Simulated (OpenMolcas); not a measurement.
**doublet [SiO2]+: a chain of runs**

We compute a single-point energy (UHF/STO-3G), then the energy (CASSCF(3,3)/STO-3G), then the energy (CASPT2(3,3)/STO-3G), then the energy (SC-NEVPT2(3,3)/STO-3G), then the energy (MRCI(3,3)/STO-3G) of doublet [SiO2]+. 

The calculation is run with OpenMolcas 26.06.

3 further runs of the same task are left out: 1 for a known fault of the program, 2 set aside as unsound or not needed.

## 1. The system as given

[SiO2]+ has 3 atoms, charge +1, and is taken as a doublet. As SMILES of the parent species, `O=[Si]=O`. The shape is that of a GFN2-xTB optimisation. That shape belongs to the parent species and isn't relaxed for this state.

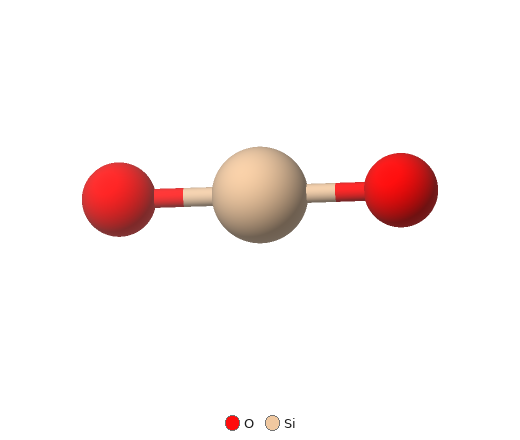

The structure, seen from a chosen angle (oxygen red, silicon light orange).

## 2. The energy at UHF/STO-3G (run 1)

step1.input

```
* O2Si Hartree-Fock

&GATEWAY
 BasLib
 $CurrDir
 BasisSet
 O.STO-3G....
 O1 0.691230 1.217290 0.513740 angstrom
 O3 -0.690510 -1.217740 -0.513580 angstrom
 End of Basis
 BasisSet
 Si.STO-3G....
 Si2 -0.000730 0.000440 -0.000160 angstrom
 End of Basis

&SEWARD

&SCF
 UHF
 Charge
 1
 Spin
 2
 Scramble
 0.25
 PrOrbitals
 1 1
```

The basis set STO-3G is read from a file made from the Basis Set Exchange's data (not shown).

Run with:

```console
export MOLCAS_MEM=1860
pymolcas step1.input > step1.log
```

The program printed:

```text
--- Start Module: gateway ---
[...]
--- Stop Module: gateway /rc=_RC_ALL_IS_WELL_ ---
--- Start Module: seward ---
[...]
      Basis functions           19
--- Stop Module: seward /rc=_RC_ALL_IS_WELL_ ---
--- Start Module: scf ---
[...]
       Convergence after  25 Iterations
[...]
::    Total SCF energy                               -432.9490389420
[...]
      Total spin, S                                     0.7051998295
[...]
      Total electronic charge=   29.000000
      Total            charge=    1.000000
[...]
      Dipole Moment (debye):
      Origin of the operator (angstrom)=   -0.0001    0.0001   -0.0000
                   X=  2.1698E-03               Y= -1.6317E-04               Z= -1.5951E-03           Total=  2.6980E-03
      Center of Charge (angstrom)
[...]
--- Stop Module: scf /rc=_RC_ALL_IS_WELL_ ---
[...]
```

It took 1.9 s on 1 thread of Arm Neoverse V1, shared host; peak memory 0.37 GiB.

## 3. The energy at CASSCF(3,3)/STO-3G (run 2)

step2.input

```
* O2Si CASSCF
&GATEWAY
BasLib=$CurrDir
BasisSet
O.STO-3G....
O1 0.691230 1.217290 0.513740 angstrom
O3 -0.690510 -1.217740 -0.513580 angstrom
End of Basis
BasisSet
Si.STO-3G....
Si2 -0.000730 0.000440 -0.000160 angstrom
End of Basis
&SEWARD
&RASSCF
FileOrb=$CurrDir/step1.UnaOrb
Spin=2
Nactel=3 0 0
Inactive=13
Ras2=3
OrbListing=Nothing
```

The basis set STO-3G is read from a file made from the Basis Set Exchange's data (not shown).

Run with:

```console
export MOLCAS_MEM=1860
pymolcas step2.input > step2.log
```

The program printed:

```text
--- Start Module: gateway ---
[...]
--- Stop Module: gateway /rc=_RC_ALL_IS_WELL_ ---
--- Start Module: seward ---
[...]
      Basis functions           19
--- Stop Module: seward /rc=_RC_ALL_IS_WELL_ ---
--- Start Module: rasscf ---
[...]
      Number of active orbitals                  3
[...]
      Spin quantum number                      0.5
[...]
      Active orbitals                            3
[...]
      Number of CSFs                             8
[...]
      Number of root(s) required                 1
[...]
      Convergence after 14 iterations
[...]
      printout of CI-coefficients larger than  0.05 for root  1
      energy=    -432.972273
      conf/sym  111     Coeff  Weight
             1  2u0   0.92792 0.86103
             4  udu   0.27995 0.07837
             6  uud   0.16163 0.02612
             8  0u2   0.18567 0.03447
      Natural orbitals and occupation numbers for root  1
      sym 1:   1.826552   1.000000   0.173448
      ************************************************************************************************************************
      *                                                    Final results                                                     *
[...]
::    RASSCF root number  1 Total energy:   -432.97227333
[...]
      Total electronic charge=   29.000000
      Total            charge=    1.000000
[...]
      Dipole Moment (debye):
      Origin of the operator (angstrom)=   -0.0001    0.0001   -0.0000
                   X=  1.0868E-02               Y= -4.6083E-03               Z= -2.5672E-03           Total=  1.2081E-02
      Center of Charge (angstrom)
[...]
--- Stop Module: rasscf /rc=_RC_ALL_IS_WELL_ ---
[...]
```

It took 1.9 s on 1 thread of Arm Neoverse V1, shared host; peak memory 0.37 GiB.

## 4. A single-point energy at CASPT2(3,3)/STO-3G (run 3)

step3.inp

```
* O2Si CASPT2
&GATEWAY
BasLib=$CurrDir
BasisSet
O.STO-3G....
O1 0.691230 1.217290 0.513740 angstrom
O3 -0.690510 -1.217740 -0.513580 angstrom
End of Basis
BasisSet
Si.STO-3G....
Si2 -0.000730 0.000440 -0.000160 angstrom
End of Basis
&SEWARD
&RASSCF
FileOrb=$CurrDir/step2.RasOrb
Spin=2
Nactel=3 0 0
Inactive=13
Ras2=3
OrbListing=Nothing
&CASPT2
Imaginary=0.1
Frozen=7
```

The basis set STO-3G is read from a file made from the Basis Set Exchange's data (not shown).

Run with:

```console
export MOLCAS_MEM=1860
pymolcas step3.inp > step3.log
```

The program printed:

```text
--- Start Module: gateway ---
[...]
--- Stop Module: gateway /rc=_RC_ALL_IS_WELL_ ---
[...]
      Basis functions           19
[...]
--- Start Module: rasscf ---
[...]
      Number of active orbitals                  3
[...]
      Spin quantum number                      0.5
[...]
      Active orbitals                            3
[...]
      Number of CSFs                             8
[...]
      Number of root(s) required                 1
[...]
      Convergence after  4 iterations
[...]
      printout of CI-coefficients larger than  0.05 for root  1
      energy=    -432.972273
      conf/sym  111     Coeff  Weight
             1  2u0   0.92791 0.86103
             4  udu   0.27996 0.07837
             6  uud   0.16163 0.02612
             8  0u2   0.18567 0.03447
      Natural orbitals and occupation numbers for root  1
      sym 1:   1.826552   1.000000   0.173448
      ************************************************************************************************************************
      *                                                    Final results                                                     *
[...]
::    RASSCF root number  1 Total energy:   -432.97227333
[...]
      Total electronic charge=   29.000000
      Total            charge=    1.000000
[...]
      Dipole Moment (debye):
      Origin of the operator (angstrom)=   -0.0001    0.0001   -0.0000
                   X=  1.0870E-02               Y= -4.6087E-03               Z= -2.5671E-03           Total=  1.2083E-02
      Center of Charge (angstrom)
[...]
--- Stop Module: rasscf /rc=_RC_ALL_IS_WELL_ ---
--- Start Module: caspt2 ---
[...]
      E2 (Variational):          -0.1150138298
      Total energy:            -433.0872871585
[...]
      Reference weight:           0.92843
[...]
::    CASPT2 Root  1     Total energy:   -433.08728716
[...]
--- Stop Module: caspt2 /rc=_RC_ALL_IS_WELL_ ---
[...]
```

It took 1.8 s on 1 thread of Arm Neoverse V1, shared host; peak memory 0.37 GiB.

## 5. The energy at SC-NEVPT2(3,3)/STO-3G (run 4)

step4.input

```
* O2Si NEVPT2
>>> EXPORT MOLCAS_PRINT=2

&GATEWAY
 BasLib=$CurrDir
 BasisSet
 O.STO-3G....
 O1 0.691230 1.217290 0.513740 angstrom
 O3 -0.690510 -1.217740 -0.513580 angstrom
 End of Basis
 BasisSet
 Si.STO-3G....
 Si2 -0.000730 0.000440 -0.000160 angstrom
 End of Basis

&SEWARD

&RASSCF
 FileOrb=$CurrDir/step2.RasOrb
 Spin=2
 Nactel=3 0 0
 Inactive=13
 Ras2=3
 OrbListing=Nothing

&CASPT2
 SC-NEVPT2
 Frozen=7
```

The basis set STO-3G is read from a file made from the Basis Set Exchange's data (not shown).

Run with:

```console
export MOLCAS_MEM=1860
pymolcas step4.input > step4.log
```

The program printed:

```text
--- Start Module: gateway ---
[...]
--- Stop Module: gateway /rc=_RC_ALL_IS_WELL_ ---
[...]
      Basis functions           19
[...]
--- Start Module: rasscf ---
[...]
      Number of active orbitals                  3
[...]
      Spin quantum number                      0.5
[...]
      Active orbitals                            3
[...]
      Number of CSFs                             8
[...]
      Number of root(s) required                 1
[...]
      Convergence after  4 iterations
[...]
      printout of CI-coefficients larger than  0.05 for root  1
      energy=    -432.972273
      conf/sym  111     Coeff  Weight
             1  2u0   0.92791 0.86103
             4  udu   0.27996 0.07837
             6  uud   0.16163 0.02612
             8  0u2   0.18567 0.03447
      Natural orbitals and occupation numbers for root  1
      sym 1:   1.826552   1.000000   0.173448
      ************************************************************************************************************************
      *                                                    Final results                                                     *
[...]
::    RASSCF root number  1 Total energy:   -432.97227333
[...]
      Total electronic charge=   29.000000
      Total            charge=    1.000000
[...]
      Dipole Moment (debye):
      Origin of the operator (angstrom)=   -0.0001    0.0001   -0.0000
                   X=  1.0870E-02               Y= -4.6087E-03               Z= -2.5671E-03           Total=  1.2083E-02
      Center of Charge (angstrom)
[...]
--- Stop Module: rasscf /rc=_RC_ALL_IS_WELL_ ---
--- Start Module: caspt2 ---
[...]
      E2 (Variational):          -0.1153636915
[...]
      E2 (Variational):          -0.1144758625
      Total energy:            -433.0867491912
[...]
      Reference weight:           0.92942
[...]
::    SC-NEVPT2 Root  1     Total energy:   -433.08674919
[...]
```

It took 1.7 s on 1 thread of Arm Neoverse V1, shared host; peak memory 0.37 GiB.

## 6. A single-point energy at MRCI(3,3)/STO-3G (run 5)

step5.input

```
>>> EXPORT MOLCAS_PRINT=2

&GATEWAY
 BasLib=$CurrDir
 BasisSet
 O.STO-3G....
 O1 0.691230 1.217290 0.513740 angstrom
 O3 -0.690510 -1.217740 -0.513580 angstrom
 End of Basis
 BasisSet
 Si.STO-3G....
 Si2 -0.000730 0.000440 -0.000160 angstrom
 End of Basis

&SEWARD

&RASSCF
 FileOrb=$CurrDir/step2.RasOrb
 Spin=2
 Nactel=3 0 0
 Inactive=13
 Ras2=3
 OrbListing=Nothing

&MOTRA
 LumOrb
 Frozen=7

&GUGA
 Electrons=15
 Spin=2
 Inactive=6
 Active=3
 CIAll=1

&MRCI
 SDCI
```

The basis set STO-3G is read from a file made from the Basis Set Exchange's data (not shown).

Run with:

```console
export MOLCAS_MEM=1860
pymolcas step5.input > step5.log
```

The program printed:

```text
--- Start Module: gateway ---
[...]
--- Stop Module: gateway /rc=_RC_ALL_IS_WELL_ ---
[...]
      Basis functions           19
[...]
      Number of active orbitals                  3
[...]
      Spin quantum number                      0.5
[...]
      Active orbitals                            3
[...]
      Number of CSFs                             8
[...]
      Number of root(s) required                 1
[...]
      Convergence after  4 iterations
[...]
      printout of CI-coefficients larger than  0.05 for root  1
      energy=    -432.972273
      conf/sym  111     Coeff  Weight
             1  2u0   0.92791 0.86103
             4  udu   0.27996 0.07837
             6  uud   0.16163 0.02612
             8  0u2   0.18567 0.03447
      Natural orbitals and occupation numbers for root  1
      sym 1:   1.826552   1.000000   0.173448
      ************************************************************************************************************************
      *                                                    Final results                                                     *
[...]
::    RASSCF root number  1 Total energy:   -432.97227333
[...]
      Dipole Moment (debye):
      Origin of the operator (angstrom)=   -0.0001    0.0001   -0.0000
                   X=  1.0870E-02               Y= -4.6087E-03               Z= -2.5671E-03           Total=  1.2083E-02
      Center of Charge (angstrom)
[...]
       (But an ACPF correction will be computed)
       USE THE DEFAULT ACPF G-VALUE GFAC=  0.13333333333333333
[...]
                      CI ENERGY:  -433.11369620
[...]
                ACPF CORRECTION:    -0.01928942
[...]
      Total electronic charge=   29.000000
      Total            charge=    1.000000
[...]
     ACPF CORRECTION:     -0.01928942
[...]
  CI State   1     Total energy:   -433.11369620     QDav:     -0.02273407     QACPF:     -0.01928942
[...]
```

Wall time 2.2 s (1 thread of Arm Neoverse V1, shared host); peak memory 0.37 GiB.

## 7. Results

| quantity | value |
| --- | --- |
| run 1, UHF/STO-3G: total energy | -432.94904 Eh |
| run 1, UHF/STO-3G: HOMO energy (highest over α and β) | -17.41 eV |
| run 1, UHF/STO-3G: LUMO energy (lowest over α and β) | -2.64 eV |
| run 1, UHF/STO-3G: ⟨S²⟩ | 1.203 |
| run 2, CASSCF(3,3)/STO-3G: total energy | -432.97227 Eh |
| run 3, CASPT2(3,3)/STO-3G: total energy | -433.08729 Eh |
| run 4, SC-NEVPT2(3,3)/STO-3G: total energy | -433.08675 Eh |
| run 5, MRCI(3,3)/STO-3G: total energy | -433.11370 Eh |

In words: ⟨S²⟩ (run 1, UHF/STO-3G) is 1.20 where a pure doublet has 0.75: the reference is spin-contaminated. Mulliken charges (run 2, CASSCF(3,3)/STO-3G) run from -0.15 on O3 to +1.30 on Si2. Mulliken charges (run 3, CASPT2(3,3)/STO-3G) of the CASSCF density run from -0.15 on O3 to +1.31 on Si2.
